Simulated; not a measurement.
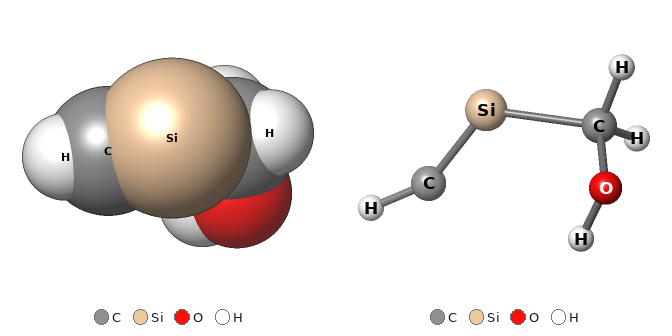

Both panels show the same species.

The computed structure is the end point of a PBE0-D4/def2-TZVP optimisation. No frequency run is at hand to confirm it as a minimum.

Describe the molecule.

Formula C2H4OSi. This geometry has C1 symmetry. Coordination: 1 C bent; 1 Si bent; 1 C tetrahedral; 1 O bent.

The parts below concern this one geometry. Atoms keep their numbers from picture to picture.

## Charges

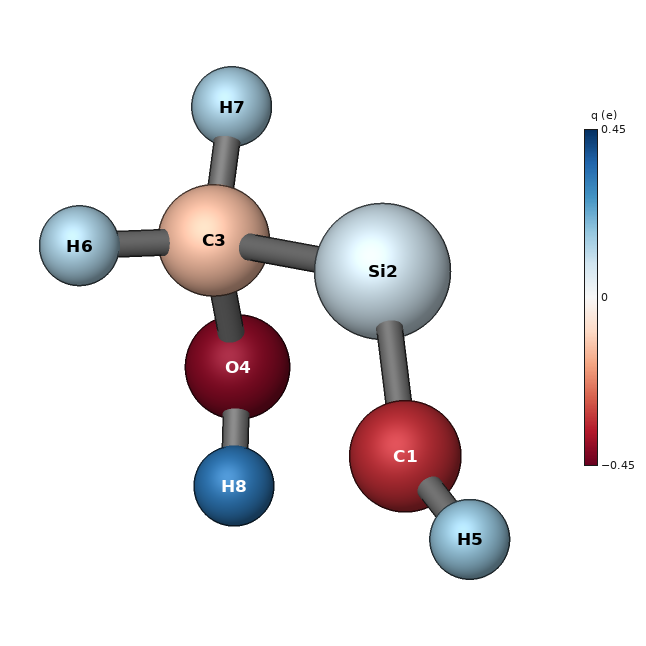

Atoms are coloured by their Mulliken charges. No frequency run is at hand to confirm it as a minimum. Method: RKS PBE0-D4/def2-TZVP.

Which atom carries the highest charge (most positive or least negative)?

Answer. H8 (0.33 e).

And the lowest?

Answer. O4 (−0.41 e).

Give the Mulliken charges atom by atom.

| atom | value (e) |
| --- | --- |
| C1 | −0.33 |
| Si2 | 0.09 |
| C3 | −0.14 |
| O4 | −0.41 |
| H5 | 0.17 |
| H6 | 0.14 |
| H7 | 0.14 |
| H8 | 0.33 |

## Electronic properties

No frequency run is at hand to confirm it as a minimum. Method: RKS B3LYP-D4/def2-TZVPP.

Give the dispersion correction at this level.

Answer. −23.5 kJ/mol.

## Dipole moment

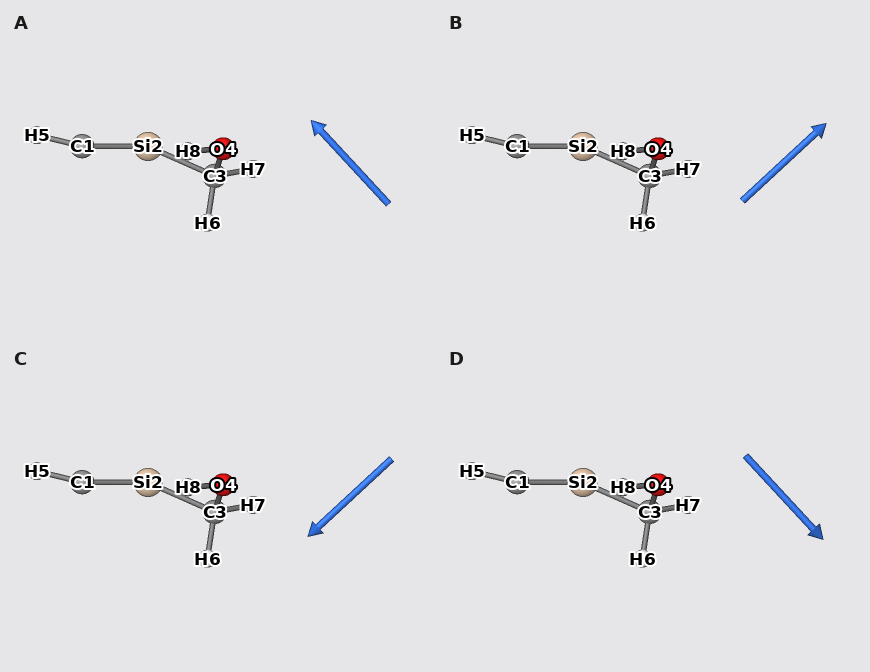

The same molecule four times, each with an arrow. No frequency run is at hand to confirm it as a minimum. Level of theory: RKS PBE0-D4/def2-TZVP.

Which arrow points along the dipole moment, from the negative to the positive end?

Answer. D. The dipole moment is 1.28 D; it points from the side of H5 to the side of H6, H7 (the outermost atoms at the two ends).

Mulliken values depend strongly on the basis set and can even reverse the polarity of a bond.

Wall-clock times with 8 atoms in the input: B3LYP-D4/def2-TZVPP, 1.9 s; PBE0-D4/def2-TZVP, 16 s. They ran on 2 threads of Intel Xeon Platinum 8488C. Launch command: `dft run in.yaml --threads 2 --pin off --events-out ev --progress --plain --max-ram 4352MiB`. The times give a sense of scale, and aren't a controlled comparison. The hosts were shared, so the times are rough. The program was a development build.
